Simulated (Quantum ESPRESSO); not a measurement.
## Band extrema and thermoelectric coefficients of Al3GaN4 (ordered alloy, x = 0.25, cubic ordering, run in its primitive cell, cell built by hand)

Wanted: the gap, valleys, effective masses and constant-relaxation-time transport of Al3GaN4 (ordered alloy, x = 0.25, cubic ordering, run in its primitive cell, cell built by hand).

Method: DFT PBEsol, scalar-relativistic, plane waves, GBRV ultrasoft pseudopotentials, in Quantum ESPRESSO 7.5.

The structure was built from a prototype and need not be the compound's stable phase.

### Step 1. Starting point

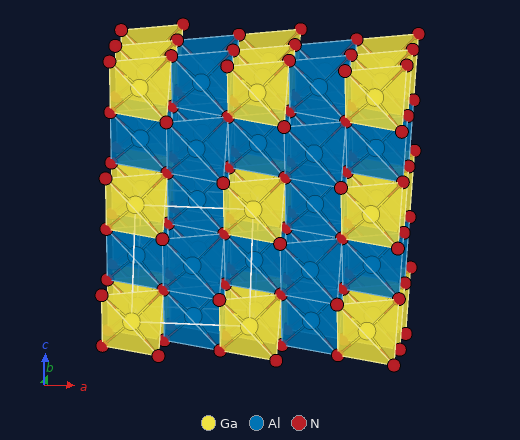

The starting structure, seen slightly off an axis (gallium yellow, aluminium blue, nitrogen red). 2×2×2 cells are drawn. Some periodic images of atoms are drawn too.

As a file:

```cif
data_structure
_symmetry_space_group_name_H-M 'P-43m'
_symmetry_Int_Tables_number 215
_cell_length_a 4.4100
_cell_length_b 4.4100
_cell_length_c 4.4100
_cell_angle_alpha 90.000
_cell_angle_beta 90.000
_cell_angle_gamma 90.000
_cell_volume 85.77
loop_
_atom_site_label
_atom_site_type_symbol
_atom_site_symmetry_multiplicity
_atom_site_Wyckoff_symbol
_atom_site_fract_x
_atom_site_fract_y
_atom_site_fract_z
_atom_site_occupancy
Ga1 Ga 1 a 0.00000 0.00000 0.00000 1
Al1 Al 3 c 0.00000 0.50000 0.50000 1
N1 N 4 e 0.25000 0.25000 0.25000 1
```

### Step 2. A first look on a coarse mesh

A cheap first run: it tells metal from semiconductor and sets the mesh and the occupations of what follows.

probe.in

```
 &control
    calculation='scf',
    prefix='x',
    outdir='./tmp',
    pseudo_dir='./pseudo',
    tprnfor=.true.,
    tstress=.true.,
    verbosity='high',
 /
 &system
    ibrav=0,
    nat=8,
    ntyp=3,
    ecutwfc=45.0,
    ecutrho=270.0,
    occupations='smearing',
    smearing='gaussian',
    degauss=0.01,
 /
 &electrons
    conv_thr=1.0d-07,
    mixing_beta=0.7,
    electron_maxstep=100,
 /
ATOMIC_SPECIES
 Ga     69.7230  Ga.upf
 Al     26.9815  Al.upf
 N      14.0070  N.upf
CELL_PARAMETERS angstrom
     4.410000000    0.000000000    0.000000000
     0.000000000    4.410000000    0.000000000
     0.000000000    0.000000000    4.410000000
ATOMIC_POSITIONS crystal
 Ga     0.000000000   0.000000000   0.000000000
 Al     0.000000000   0.500000000   0.500000000
 Al     0.500000000   0.000000000   0.500000000
 Al     0.500000000   0.500000000   0.000000000
 N      0.250000000   0.250000000   0.250000000
 N      0.250000000   0.750000000   0.750000000
 N      0.750000000   0.250000000   0.750000000
 N      0.750000000   0.750000000   0.250000000
K_POINTS automatic
 4 4 4 0 0 0
```

Command:

```
$ OMP_NUM_THREADS=1 mpirun -n 8 pw.x -nk 8 -in probe.in > probe.out
```

What it wrote:

```text
Program PWSCF v.7.5

     This program is part of the open-source Quantum ESPRESSO suite
     for quantum simulation of materials; please cite
         "P. Giannozzi et al., J. Phys.:Condens. Matter 21 395502 (2009);
         "P. Giannozzi et al., J. Phys.:Condens. Matter 29 465901 (2017);
         "P. Giannozzi et al., J. Chem. Phys. 152 154105 (2020);
     in publications or presentations arising from this work. More details at

     Message from routine setup:
     using ibrav=0 with symmetry is DISCOURAGED, use correct ibrav instead

     G-vector sticks info
     --------------------
     sticks:   dense  smooth     PW     G-vecs:    dense   smooth      PW
     Sum        1481     989    293                43387    23583    3887

     Using Slab Decomposition

     bravais-lattice index     =            0
     lattice parameter (alat)  =       8.3337  a.u.
     unit-cell volume          =     578.7785 (a.u.)^3
     number of atoms/cell      =            8
     number of atomic types    =            3
     number of electrons       =        48.00
     number of Kohn-Sham states=           29
     kinetic-energy cutoff     =      45.0000  Ry
     charge density cutoff     =     270.0000  Ry
     scf convergence threshold =      1.0E-07
     mixing beta               =       0.7000
     number of iterations used =            8  plain     mixing
     Exchange-correlation= SLA  PW   PSX  PSC
                           (   1   4  10   8   0   0   0)

     celldm(1)=   8.333692  celldm(2)=   0.000000  celldm(3)=   0.000000
     celldm(4)=   0.000000  celldm(5)=   0.000000  celldm(6)=   0.000000

     crystal axes: (cart. coord. in units of alat)
               a(1) = (   1.000000   0.000000   0.000000 )
               a(2) = (   0.000000   1.000000   0.000000 )
               a(3) = (   0.000000   0.000000   1.000000 )

     reciprocal axes: (cart. coord. in units 2 pi/alat)
               b(1) = (  1.000000  0.000000  0.000000 )
               b(2) = (  0.000000  1.000000  0.000000 )
               b(3) = (  0.000000  0.000000  1.000000 )

     PseudoPot. # 1 for Ga read from file:
     ./pseudo/Ga.upf
     Pseudo is Ultrasoft + core correction, Zval = 19.0
     Using radial grid of  871 points,  6 beta functions with:
                l(1) =   0
                l(2) =   0
                l(3) =   1
                l(4) =   1
                l(5) =   2
                l(6) =   2
     Q(r) pseudized with  8 coefficients,  rinner =    1.250   1.250   1.250
                                                       1.250   1.250

     PseudoPot. # 2 for Al read from file:
     ./pseudo/Al.upf
     Pseudo is Ultrasoft + core correction, Zval =  3.0
     Using radial grid of  893 points,  3 beta functions with:
                l(1) =   0
                l(2) =   1
                l(3) =   2
     Q(r) pseudized with  8 coefficients,  rinner =    0.900   0.900   0.900
                                                       0.900   0.900

     PseudoPot. # 3 for N  read from file:
     ./pseudo/N.upf
     Pseudo is Ultrasoft + core correction, Zval =  5.0
     Using radial grid of  729 points,  4 beta functions with:
                l(1) =   0
                l(2) =   0
                l(3) =   1
                l(4) =   1
     Q(r) pseudized with  8 coefficients,  rinner =    0.900   0.900   0.900

     atomic species   valence    mass     pseudopotential
     Ga               19.00    69.72300     Ga( 1.00)
     Al                3.00    26.98150     Al( 1.00)
     N                 5.00    14.00700     N ( 1.00)

     24 Sym. Ops. (no inversion) found

                                    s                        frac. trans.

      isym =  1     identity

 cryst.   s( 1) = (     1          0          0      )
                  (     0          1          0      )
                  (     0          0          1      )

 cart.    s( 1) = (  1.0000000  0.0000000  0.0000000 )
                  (  0.0000000  1.0000000  0.0000000 )
                  (  0.0000000  0.0000000  1.0000000 )

      isym =  2     180 deg rotation - cart. axis [0,0,1]

 cryst.   s( 2) = (    -1          0          0      )
                  (     0         -1          0      )
                  (     0          0          1      )

 cart.    s( 2) = ( -1.0000000  0.0000000  0.0000000 )
                  (  0.0000000 -1.0000000  0.0000000 )
                  (  0.0000000  0.0000000  1.0000000 )

      isym =  3     180 deg rotation - cart. axis [0,1,0]

 cryst.   s( 3) = (    -1          0          0      )
                  (     0          1          0      )
                  (     0          0         -1      )

 cart.    s( 3) = ( -1.0000000  0.0000000  0.0000000 )
                  (  0.0000000  1.0000000  0.0000000 )
                  (  0.0000000  0.0000000 -1.0000000 )

      isym =  4     180 deg rotation - cart. axis [1,0,0]

 cryst.   s( 4) = (     1          0          0      )
                  (     0         -1          0      )
                  (     0          0         -1      )

 cart.    s( 4) = (  1.0000000  0.0000000  0.0000000 )
                  (  0.0000000 -1.0000000  0.0000000 )
                  (  0.0000000  0.0000000 -1.0000000 )

      isym =  5     120 deg rotation - cart. axis [-1,-1,-1]

 cryst.   s( 5) = (     0          0          1      )
[...]
cart.    s( 5) = (  0.0000000  1.0000000  0.0000000 )
[...]
isym =  6     120 deg rotation - cart. axis [-1,1,1]

 cryst.   s( 6) = (     0          0         -1      )
[...]
cart.    s( 6) = (  0.0000000 -1.0000000  0.0000000 )
[...]
isym =  7     120 deg rotation - cart. axis [1,1,-1]

 cryst.   s( 7) = (     0          0         -1      )
[...]
cart.    s( 7) = (  0.0000000  1.0000000  0.0000000 )
[...]
isym =  8     120 deg rotation - cart. axis [1,-1,1]

 cryst.   s( 8) = (     0          0          1      )
[...]
cart.    s( 8) = (  0.0000000 -1.0000000  0.0000000 )
[...]
isym =  9     120 deg rotation - cart. axis [1,1,1]

 cryst.   s( 9) = (     0          1          0      )
[...]
cart.    s( 9) = (  0.0000000  0.0000000  1.0000000 )
[...]
isym = 10     120 deg rotation - cart. axis [-1,1,-1]

 cryst.   s(10) = (     0         -1          0      )
[...]
cart.    s(10) = (  0.0000000  0.0000000  1.0000000 )
[...]
isym = 11     120 deg rotation - cart. axis [1,-1,-1]

[...]
13.3501  13.3582  13.8564  13.8564  16.5802

     occupation numbers
     1.0000   1.0000   1.0000   1.0000   1.0000   1.0000   1.0000   1.0000
[...]
0.0000   0.0000   0.0000   0.0000   0.0000

          k = 0.0000 0.2500 0.2500 (  2961 PWs)   bands (ev):

[...]
12.8059  12.9594  13.0466  13.3177  16.4359

     occupation numbers
[...]
0.0000   0.0000   0.0000   0.0000   0.0000

          k = 0.0000 0.2500-0.5000 (  2938 PWs)   bands (ev):

[...]
14.1070  14.1398  14.2378  14.4118  16.6169

     occupation numbers
[...]
0.0000   0.0000   0.0000   0.0000   0.0000

          k = 0.0000-0.5000-0.5000 (  2968 PWs)   bands (ev):

[...]
15.2840  15.3202  15.3202  15.7089  15.7140

     occupation numbers
[...]
0.0000   0.0000   0.0000   0.0000   0.0000

          k = 0.2500 0.2500 0.2500 (  2950 PWs)   bands (ev):

[...]
13.2867  13.5648  13.5648  13.6460  16.6090

     occupation numbers
[...]
0.0000   0.0000   0.0000   0.0000   0.0000

          k = 0.2500 0.2500-0.5000 (  2952 PWs)   bands (ev):

[...]
14.2067  14.4475  14.6855  14.8604  16.0379

     occupation numbers
[...]
0.0000   0.0000   0.0000   0.0000   0.0000

          k = 0.2500-0.5000-0.5000 (  2980 PWs)   bands (ev):

[...]
14.3862  15.2340  15.3251  15.3251  16.2072

     occupation numbers
[...]
1.0000   1.0000   1.0000   1.0000   1.0000   1.0000   1.0000   1.0000
     1.0000   1.0000   1.0000   1.0000   1.0000   1.0000   1.0000   1.0000
     0.0000   0.0000   0.0000   0.0000   0.0000

          k =-0.5000-0.5000-0.5000 (  3016 PWs)   bands (ev):

   -84.0149 -84.0149 -84.0149  -5.9848  -5.9848  -5.9848  -5.4474  -4.6562
    -4.6562  -3.9705  -3.9705  -3.9705   1.1145   1.7672   1.7672   1.7672
     7.1119   7.1119   7.1119   7.2783   7.2783   7.3632   7.3632   7.3632
    13.4200  14.6815  14.6815  14.6815  17.0556

     occupation numbers
     1.0000   1.0000   1.0000   1.0000   1.0000   1.0000   1.0000   1.0000
     1.0000   1.0000   1.0000   1.0000   1.0000   1.0000   1.0000   1.0000
     1.0000   1.0000   1.0000   1.0000   1.0000   1.0000   1.0000   1.0000
     0.0000   0.0000   0.0000   0.0000   0.0000

     the Fermi energy is     8.6857 ev

!    total energy              =    -516.06674150 Ry
     estimated scf accuracy    <          1.2E-09 Ry
     smearing contrib. (-TS)   =      -0.00000000 Ry
     internal energy E=F+TS    =    -516.06674150 Ry

     The total energy is F=E-TS. E is the sum of the following terms:
     one-electron contribution =    -436.16201960 Ry
     hartree contribution      =     244.65843352 Ry
     xc contribution           =     -82.82417863 Ry
     ewald contribution        =    -241.73897678 Ry

     convergence has been achieved in   9 iterations

     Forces acting on atoms (cartesian axes, Ry/au):

     atom    1 type  1   force =     0.00000000    0.00000000    0.00000000
     atom    2 type  2   force =     0.00000000    0.00000000    0.00000000
     atom    3 type  2   force =     0.00000000    0.00000000    0.00000000
     atom    4 type  2   force =     0.00000000    0.00000000    0.00000000
     atom    5 type  3   force =     0.02342284    0.02342284    0.02342284
     atom    6 type  3   force =     0.02342284   -0.02342284   -0.02342284
     atom    7 type  3   force =    -0.02342284    0.02342284   -0.02342284
     atom    8 type  3   force =    -0.02342284   -0.02342284    0.02342284
     The non-local contrib.  to forces
     atom    1 type  1   force =     0.00000000    0.00000000    0.00000000
     atom    2 type  2   force =     0.00000000    0.00000000    0.00000000
     atom    3 type  2   force =     0.00000000    0.00000000    0.00000000
     atom    4 type  2   force =     0.00000000    0.00000000    0.00000000
     atom    5 type  3   force =    -0.04275114   -0.04275114   -0.04275114
     atom    6 type  3   force =    -0.04275114    0.04275114    0.04275114
     atom    7 type  3   force =     0.04275114   -0.04275114    0.04275114
     atom    8 type  3   force =     0.04275114    0.04275114   -0.04275114
     The ionic contribution  to forces
[...]
The local contribution  to forces
[...]
The core correction contribution to forces
[...]
The Hubbard contrib.    to forces
[...]
The SCF correction term to forces
     atom    1 type  1   force =    -0.00000000    0.00000000   -0.00000000
     atom    2 type  2   force =    -0.00000000   -0.00000000   -0.00000000
     atom    3 type  2   force =     0.00000000    0.00000000   -0.00000000
     atom    4 type  2   force =     0.00000000   -0.00000000   -0.00000000
     atom    5 type  3   force =    -0.00000364   -0.00000364   -0.00000364
     atom    6 type  3   force =    -0.00000364    0.00000364    0.00000364
     atom    7 type  3   force =     0.00000364   -0.00000364    0.00000364
     atom    8 type  3   force =     0.00000364    0.00000364   -0.00000364

     Total force =     0.081139     Total SCF correction =     0.000013

     Computing stress (Cartesian axis) and pressure

          total   stress  (Ry/bohr**3)                   (kbar)     P=        1.27
   0.00000863   0.00000000   0.00000000            1.27        0.00        0.00
   0.00000000   0.00000863   0.00000000            0.00        1.27        0.00
   0.00000000   0.00000000   0.00000863            0.00        0.00        1.27

     kinetic stress (kbar)  12305.94      0.00      0.00
                                0.00  12305.94      0.00
                                0.00      0.00  12305.94

     local   stress (kbar) -11522.69     -0.00     -0.00
                               -0.00 -11522.69     -0.00
                               -0.00     -0.00 -11522.69

     nonloc. stress (kbar)   4606.34      0.00      0.00
                                0.00   4606.34      0.00
                                0.00      0.00   4606.34

     hartree stress (kbar)  20727.85     -0.00     -0.00
                               -0.00  20727.85     -0.00
                               -0.00     -0.00  20727.85

     exc-cor stress (kbar)  -1327.33     -0.00     -0.00
                               -0.00  -1327.33      0.00
                               -0.00      0.00  -1327.33

     corecor stress (kbar)  -4308.33     -0.00      0.00
                               -0.00  -4308.33     -0.00
                                0.00     -0.00  -4308.33

     ewald   stress (kbar) -20480.51      0.00      0.00
                                0.00 -20480.51      0.00
                                0.00      0.00 -20480.51

     hubbard stress (kbar)      0.00      0.00      0.00
                                0.00      0.00      0.00
                                0.00      0.00      0.00

     DFT-D   stress (kbar)      0.00      0.00      0.00
[...]
XDM     stress (kbar)      0.00      0.00      0.00
[...]
dft-nl  stress (kbar)      0.00      0.00      0.00
                                0.00      0.00      0.00
                                0.00      0.00      0.00

     TS-vdW  stress (kbar)      0.00      0.00      0.00
                                0.00      0.00      0.00
                                0.00      0.00      0.00

     MDB     stress (kbar)      0.00      0.00      0.00
                                0.00      0.00      0.00
                                0.00      0.00      0.00

     3D-RISM stress (kbar)      0.00      0.00      0.00
                                0.00      0.00      0.00
                                0.00      0.00      0.00

     Writing all to output data dir ./tmp/x.save/ :
     XML data file, charge density, pseudopotentials, collected wavefunctions

   JOB DONE.
```

The job ended after 4.1 s (8 MPI ranks of Arm Neoverse V2, shared host; peak memory 0.09 GiB; 32 s of CPU time).

A gap read on the k-mesh alone can miss the band edges.

Numbers from this step:

| Property | Result |
| --- | --- |
| free energy | -7021.4457 eV |
| energy per atom | -877.6807 eV |
| volume per atom | 10.72 Å³ |
| pressure | 0.127 GPa |
| gap on the ground-state mesh | 3.222 eV |

Force by atom:

```tsv
atom	x (eV/Å)	y (eV/Å)	z (eV/Å)	size
Ga1	0.00	0.00	0.00	0.00
Al2	0.00	0.00	0.00	0.00
Al3	0.00	0.00	0.00	0.00
Al4	0.00	0.00	0.00	0.00
N5	0.60	0.60	0.60	1.04
N6	0.60	-0.60	-0.60	1.04
N7	-0.60	0.60	-0.60	1.04
N8	-0.60	-0.60	0.60	1.04
```

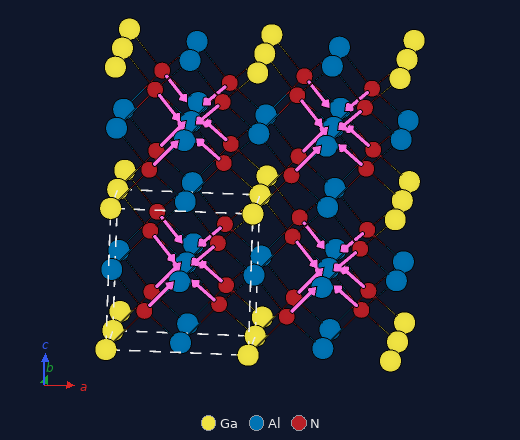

Force as arrows, the longest 1.04 eV/Å. Bonds to atoms that aren't drawn are left out. 2×2×2 cells are drawn. Some periodic images of atoms are drawn too.

The cell starts near rest (0.1 GPa), and the mesh shows a gap of 3.22 eV.

[end of part 1 of 7]

[Launcher and loader lines and one remark on files are left out of these logs.]

[Logs are printed without paths, hosts, clocks, repeated set-up lines and the standing remarks that a program may print on its own settings, such as how far it seeks lower states.]

[Hosts, paths, dates, database ids (printed as entryN), source tags and the programs' standing remarks are cut or masked in the printed files.]
